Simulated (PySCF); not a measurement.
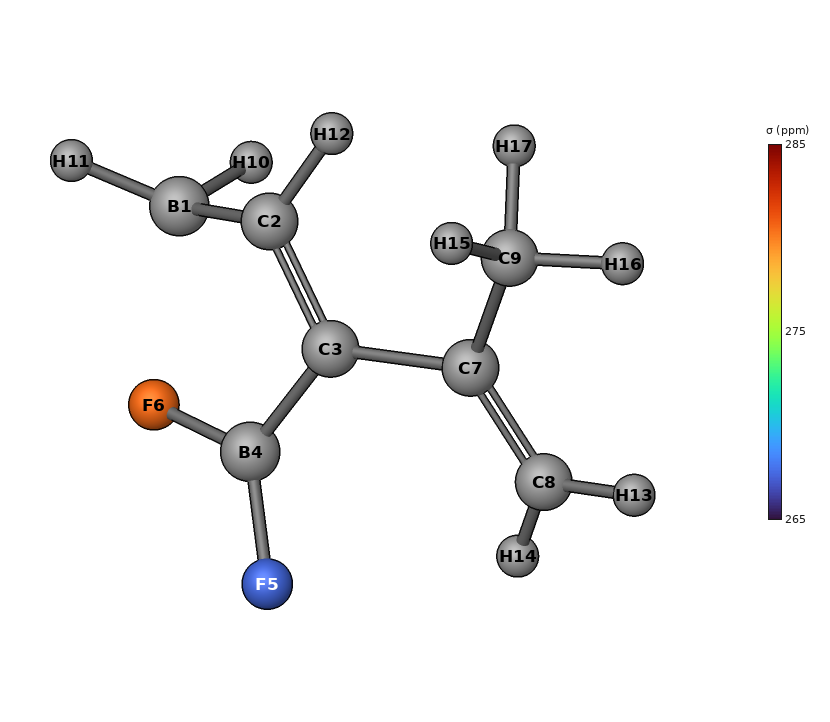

Atoms are coloured by their isotropic NMR shieldings (F only, the others grey). Geometry: a frame of a GFN2-xTB molecular-dynamics simulation, not a minimum. Method: GIAO PBE0/pcSseg-1 NMR shielding, non-relativistic, gas phase (PySCF 2.14.0).

List the isotropic NMR shieldings of the F atoms.

```tsv
atom	σ (ppm)
F5	267.6
F6	280.5
```

The PBE0/pcSseg-1 NMR shielding run behind this (17 atoms in its input) took 75 s (wall time) on one thread (processor not recorded).
